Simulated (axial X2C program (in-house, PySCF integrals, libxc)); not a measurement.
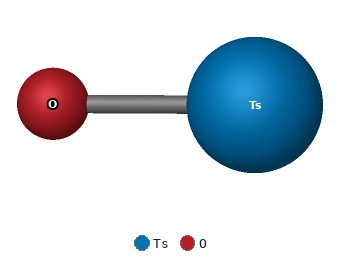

Figure 1. The molecule at the reference distance of 2.204 Å.

Relativistic diatomic calculation, with input and output: TsO

System: TsO, single determinant with M_S = 1/2 and |Λ| = 1.
Method: TPSSh, spin-free X2C-1e, Ts dyall-v2z, O dyall-v2z (cores contracted) (axial X2C program (in-house, PySCF integrals, libxc)).

**Input file**
```
{"zs": [117, 8], "q": 0, "bas": ["dyall-v2z", "dyall-v2z"], "levels": ["PBE0", "HF", "BLYP", "TPSSh"], "cc": false, "r0": 2.28, "npts": 10, "nst": 2, "ntry": 6}
```

The line is the task of a batch: nuclear charges, charge, bases, the levels to run, a first guess of the distance and further settings. This report covers TPSSh without spin-orbit coupling. The log is that of the reference distance 2.204 Å.

Hardware: 1 thread of Arm Neoverse N1, 16 GiB of memory available, shared host.

Launched within a batch (the task file carries these settings):
```bash
python <driver script> task.json out
```

**The program's output**
```
spin-free X2C-1e  TPSSh
basis functions 171  fitting functions 977  grid points 5081
iter        total energy     max residual
   1     -53123.660846151     5.55e-01
   2     -53123.661147786     1.71e-02
   3     -53123.624340423     6.91e-02
   4     -53123.659983341     2.11e-02
   5     -53123.663372600     1.66e-03
   6     -53123.663390898     7.21e-04
   7     -53123.663395142     3.39e-04
   8     -53123.663396959     8.46e-05
   9     -53123.663397175     7.55e-05
  10     -53123.663397215     1.19e-05
  11     -53123.663397218     1.24e-06
  12     -53123.663397219     4.19e-07
converged
one-electron -71502.53518699  Coulomb 18948.81191172  exact exchange -77.83793952  xc functional -716.83442809  nuclear repulsion 224.73224565
```

**The points of the curve**

```
R (Å)    E (hartree)  dipole (D; origin at the first atom, positive when the second is positive)  highest filled (eV)  lowest empty (eV)
1.917  −53123.645293                                                                       −3.83                −5.48              −4.52
2.006  −53123.659906                                                                       −3.95                −5.66              −4.66
2.072  −53123.664582                                                                       −4.01                −5.79              −4.76
2.138  −53123.665391                                                                       −4.03                −5.91              −4.85
2.204  −53123.663397                                                                       −4.03                −6.03              −4.93
2.281  −53123.658611                                                                       −4.00                −6.16              −5.01
2.358  −53123.652100                                                                       −3.94                −6.27              −5.08
2.458  −53123.642398                                                                       −3.83                −6.41              −5.15
2.579  −53123.630160                                                                       −3.61                −6.55              −5.28
2.755  −53123.614797                                                                       −3.11                −6.74              −5.64
```

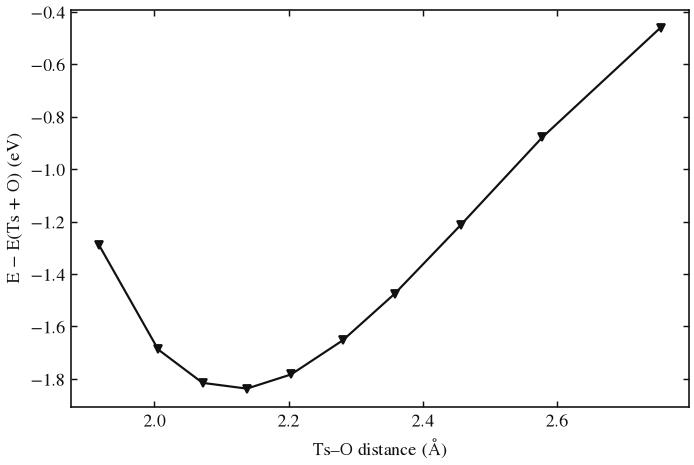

Figure 2. Energy at 10 bond lengths, for one set of occupations held fixed; the line joins the points. A polynomial of degree 6 through 9 points gives rₑ = 2.121 Å, ωₑ = 581.2 cm⁻¹, ωₑxₑ = 2.9 cm⁻¹ and Bₑ = 0.2471 cm⁻¹. The minimum lies 1.84 eV below Ts + O, each computed as one determinant at the same level.

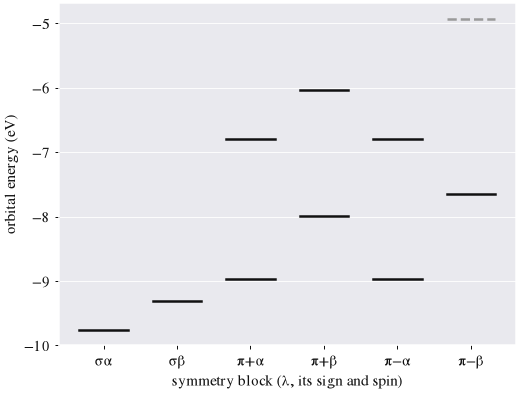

Figure 3. Orbital energies near the frontier at 2.20 Å, filled (solid) and empty (dashed); a label such as π−α means λ = −1 and α spin. The highest filled orbital (π+β; 52 % O p, 46 % Ts p) lies at −6.03 eV, the lowest empty one (π−β; 69 % O p, 29 % Ts p) at −4.93 eV.

**Summary**

| quantity | value |
| --- | --- |
| outcome | converged |
| bond length rₑ | 2.121 Å |
| ωₑ | 581.2 cm⁻¹ |
| energy at the minimum | −53123.66549 hartree |
| depth below the fragments | 1.84 eV |
| largest ⟨S²⟩ along the curve | 1.11 |
| wall time | 13 s |
| peak memory | 0.34 GiB |

**Notes**

⟨S²⟩ reaches 1.11 where a pure state of this multiplicity has 0.75, so the determinant is spin-contaminated.
